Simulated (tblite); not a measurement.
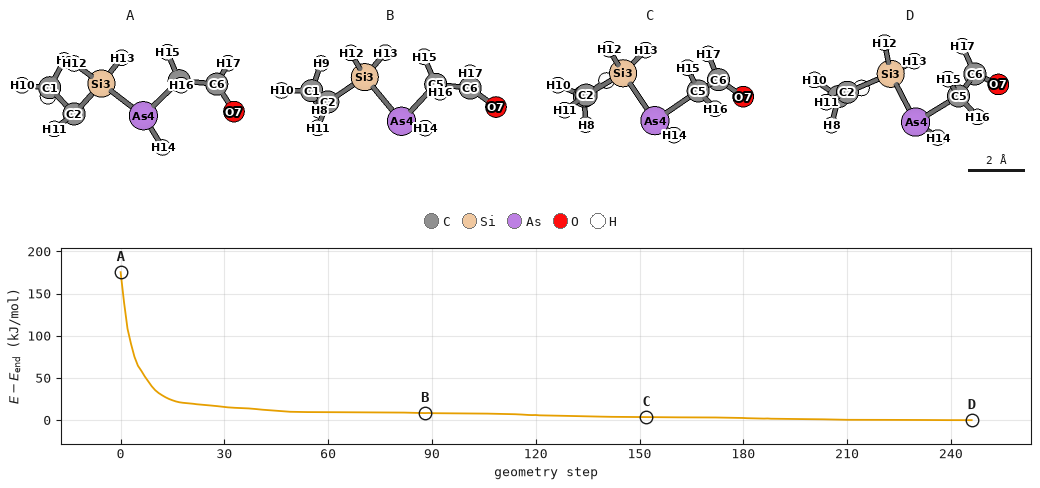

Frames of a relaxation of C4H10AsOSi (multiplicity 2), marked on the history of the run. A ball-and-stick model, seen at a tilt.

Level of theory: GFN2-xTB geometry optimisation, gas phase in tblite. 

What happens along the run?

H17 moves most after the best rigid fit: 1.78 Å. By element the largest moves are H 1.78 Å, O 1.74 Å, C 0.98 Å, Si 0.50 Å, As 0.39 Å. Near-neighbour distances that change, for instance: Si3–As4 2.305 → 2.372 Å, As4–H14 1.566 → 1.500 Å, C1–C2 1.533 → 1.480 Å, As4–C5 1.963 → 2.010 Å. Among the angles between lasting bonds that change: C1–C2–Si3 105.2° → 125.6°, Si3–As4–H14 112.6° → 93.2°, C5–As4–H14 111.9° → 94.8°. Among other motions, groups turn about C5–C6 by about 20°. After 246 geometry steps the energy has fallen by 175.5 kJ/mol. From step 0 to 88: H atoms move most (0.85 Å), energy −167.1 kJ/mol. From step 88 to 152: O7 moves most (1.34 Å), energy −4.90 kJ/mol. From step 152 to 246: H17 moves most (0.73 Å), energy −3.46 kJ/mol.

```tsv
step	E − E(0), kJ/mol
0	0.00
1	-36.01
2	-67.11
3	-84.91
4	-100.26
5	-110.88
6	-117.00
7	-123.72
8	-129.45
9	-135.30
10	-139.93
22	-156.60
35	-161.14
47	-164.95
60	-166.03
72	-166.17
85	-166.87
97	-167.39
109	-167.88
122	-169.84
134	-170.76
147	-171.78
159	-172.11
171	-172.25
184	-173.40
196	-174.20
209	-175.02
221	-175.13
234	-175.33
246	-175.46
```

Timing: the GFN2-xTB geometry optimisation behind this (17 atoms in its input) took 2.2 s (wall time) on one thread of Intel Xeon Platinum 8488C, with a peak memory of 0.18 GiB. The host was shared with other jobs, which can slow a run.
